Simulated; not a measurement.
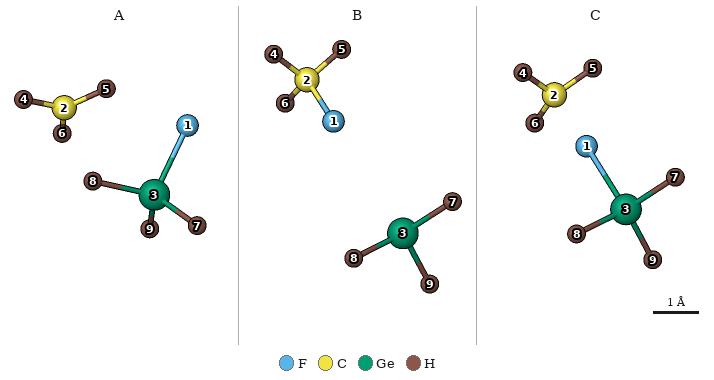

Three geometries of CH6FGe (multiplicity 2): a saddle point and the two relaxed ends that it joins, in shuffled order. A ball-and-stick model, seen from a free direction. Sticks join atoms that are closer than about 1.2 times the sum of their covalent radii (a little more with hydrogen).

Stationary points at PBE0-D4/def2-TZVP, single-point energies with CCSD(T)/CBS (def2-TZVPP where no basis is named). The energies are electronic, without zero-point or thermal terms, and both ends are the relaxed geometries reached downhill from the saddle, with any fragments still in contact. CCSD(T)/CBS stands for a frozen-core estimate: MP2 correlation extrapolated from def2-TZVPP and def2-QZVPP, CCSD(T) minus MP2 from the smaller set.

> Which frame is the transition state, what reaction does it lead through, and what barrier is to be expected?

Frame C is the saddle point. Counted by bonded pieces, B holds CH₃F + GeH₃ and A holds CH₃ + GeH₃F. From B over the saddle to A, a bond forms: F1–Ge3 (3.70 → 2.09 → 1.75 Å). A bond breaks: F1–C2 (1.38 → 1.70 → 3.39 Å). The saddle has one imaginary mode, 787i cm⁻¹. The end B keeps a soft imaginary mode of 74i cm⁻¹, so it isn't quite a minimum. With CCSD(T)/CBS the barrier is 1.16 eV from B and 1.89 eV from A, and A lies 0.73 eV below B.

Timing: 3 of the runs behind this (PBE0-D4/def2-TZVP vibrational analysis; inputs of 9 atoms) took 40 to 45 s of wall time each, on 8 threads of Arm Neoverse V1. Launch command: `dft run in.yaml --threads 8 --pin off --events-out ev --progress --plain --max-ram 19148MiB`. The hosts were shared, so the times are rough. The program was a development build.
